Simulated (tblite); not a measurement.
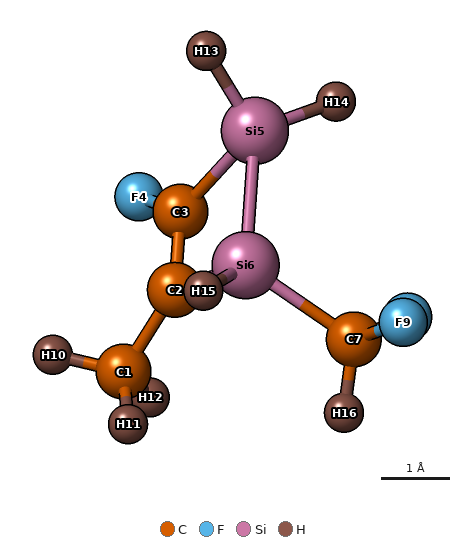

*The input geometry (ball-and-stick view, seen at a tilt; atoms are numbered from 1 in the order of the input).*

Bond lengths as drawn: C–C 1.34 to 1.49 Å, C–F 1.35 to 1.36 Å, C–H 1.09 to 1.10 Å, C–Si 1.90 to 1.95 Å, H–Si 1.46 to 1.47 Å and Si–Si 2.34 Å.

# Frequency calculation of C4H7F3Si2

C4H7F3Si2, computed with GFN2-xTB harmonic vibrations, gas phase (tblite 0.8.0).

It belongs to a series of runs on one base structure; here: H on Si replaced by CHF2.

### Input
```
{"job": {"kind": "ir", "xc": "GFN2-xTB", "basis": "xTB"}, "charge": 0, "multiplicity": 1}
C     -1.722196    -1.368083     0.531167
C     -0.850982    -0.166542     0.392800
C     -1.257636     1.091419     0.151084
F     -2.555539     1.435930    -0.008565
Si     0.278528     2.223003     0.072639
Si     1.036476     0.050738     0.524835
C      1.924089    -0.856426    -0.951135
F      1.585272    -0.271715    -2.135870
F      3.276090    -0.713674    -0.835423
H     -2.460439    -1.211256     1.317566
H     -1.136052    -2.251525     0.770448
H     -2.266856    -1.547271    -0.396177
H      0.302685     3.229165     1.138651
H      0.459897     2.894576    -1.215570
H      1.649899    -0.597325     1.692885
H      1.729167    -1.932069    -1.060746
```

The first line tells a small driver script what to run in tblite; the rest is the geometry in Å.

Launched with:
```bash
OMP_NUM_THREADS=1 python <driver script> task.json out
```

### Output
```
mode    cm-1     km/mol
  1    -116.9      0.59
  2      31.6      2.93
  3      53.4      1.15
  4      69.8      5.66
  5     123.6      1.43
  6     204.1      1.58
  7     224.4      2.07
  8     261.3      7.94
  9     313.0     13.96
 10     315.8     27.46
 11     373.3      0.12
 12     384.5      3.32
 13     402.7     16.32
 14     442.6     29.74
 15     476.2     88.67
 16     498.7     96.95
 17     526.3     16.12
 18     539.1     19.42
 19     613.7    117.22
 20     635.3    167.90
 21     687.3    140.12
 22     766.7     12.06
 23     782.8    242.00
 24     994.0    119.11
 25    1004.4      0.59
 26    1033.8      7.01
 27    1068.5     73.13
 28    1117.6     82.38
 29    1180.9     66.25
 30    1219.7     40.67
 31    1271.2      3.44
 32    1393.2      6.43
 33    1472.7      4.11
 34    1474.7      7.01
 35    1602.6     94.51
 36    2189.4    213.36
 37    2220.1    406.30
 38    2243.3    235.98
 39    2887.1     34.97
 40    2995.5     12.27
 41    3009.2     12.82
 42    3037.9     20.23
```

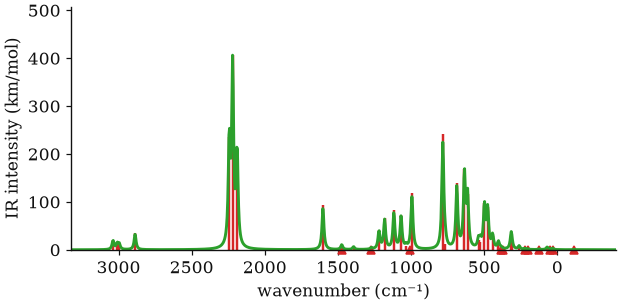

*Harmonic infrared spectrum, unscaled: sticks (degenerate modes added up, dark ones marked on the axis) with a Lorentzian envelope of 16 cm⁻¹ full width, scaled to the tallest stick; imaginary modes are drawn at negative wavenumbers.*

42 modes from 117i to 3038 cm⁻¹, 1 imaginary beyond 8i (117i cm⁻¹): a first-order saddle point, if the geometry is stationary. The strongest line is at 2220 cm⁻¹ (406 km/mol).

### Summary

```csv
quantity,value
outcome,converged
total energy,−808.6727 eV
zero-point energy,60.2450 kcal/mol
hardware,"1 CPU thread, shared host"
wall time,0.62 s
peak memory,0.18 GiB
```

Hardware: one thread of Arm Neoverse V2. The machine was shared with other jobs.
